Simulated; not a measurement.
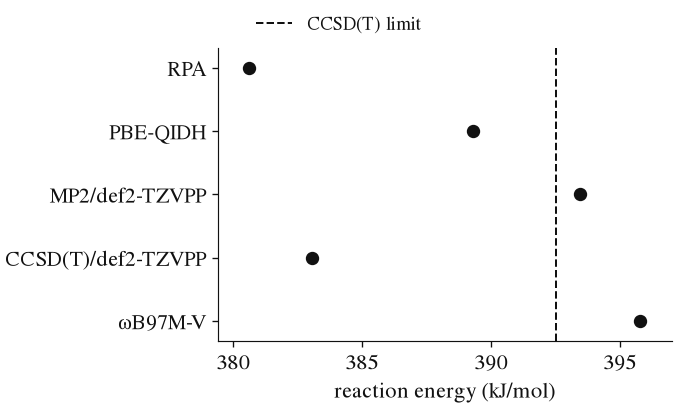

Electronic reaction energy of CH₄AlCl₂N (C[NH][Al]([Cl])[Cl]) → CH₂ ([CH2]) [triplet] + AlNH₂Cl₂ ([NH2][Al]([Cl])[Cl]) (SMILES in brackets) at several levels (functionals in def2-TZVPP unless a basis is named), isolated molecules at PBE0-D4 triple-zeta geometries, minima by their frequencies, no zero-point or thermal terms. The line is frozen-core CCSD(T) at the basis limit (MP2 extrapolated from triple and quadruple zeta, plus CCSD(T) less MP2 in a smaller set). RPA and PBE-QIDH hold a correlation term that converges slowly with the basis, so part of the distance to the limit is basis error. No dispersion term is added to PBE-QIDH. The distance of MP2/def2-TZVPP and CCSD(T)/def2-TZVPP to the limit includes basis error. The limit lies 9.5 kJ/mol from CCSD(T)/def2-TZVPP, so the line itself is uncertain by a part of that.

What do zero-point energy and temperature add?

Zero-point change −30.3 kJ/mol; at 298.15 K and 1 bar the CCSD(T) limit plus thermal terms gives an enthalpy of reaction of 368.4 and a free energy of 322.2 kJ/mol (harmonic PBE0-D4 modes, ideal gas).

Give the values.

```
             level  kJ/mol  less CCSD(T) limit
               RPA   380.6               −11.9
          PBE-QIDH   389.3                −3.2
    MP2/def2-TZVPP   393.5                 0.9
CCSD(T)/def2-TZVPP   383.1                −9.5
           ωB97M-V   395.8                 3.3
     CCSD(T) limit   392.5                 0.0
```

Caveats: one conformer of each flexible molecule; other spin states of the triplet species weren't compared here.
